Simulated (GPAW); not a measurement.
# Transmission: Bi chain with a Sn atom on top of one atom

The transmission of a Bi chain with a Sn atom on top of one atom, at zero bias (PBE in GPAW, DZP basis). The grey steps count the channels that the perfect lead has open at each energy, the most that could pass. The atoms stand where they were built, without relaxation. Spin–orbit coupling is left out, which changes the bands of Bi strongly. Both spins are treated alike.

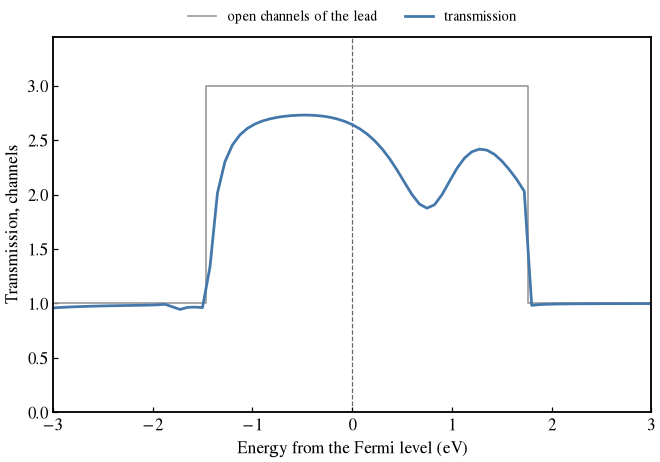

At the Fermi level the lead offers three channels for each spin, of which 2.64 get through. That makes a conductance of 2.64 G₀ (G₀ = 2e²/h). From −3.0 to −1.8 eV over 95 % of what the lead offers passes. The leads are straight, evenly spaced chains, which a free chain of such atoms needn't be.

Unless a measurement is named, the values are calculated.

Run time: 50 s on 1 thread of Arm Neoverse N1, shared host (GPAW, transmission, PBE, LCAO, SnBi9, 10 atoms, k-mesh 1×1×3, basis dzp, transverse mesh 1×1).
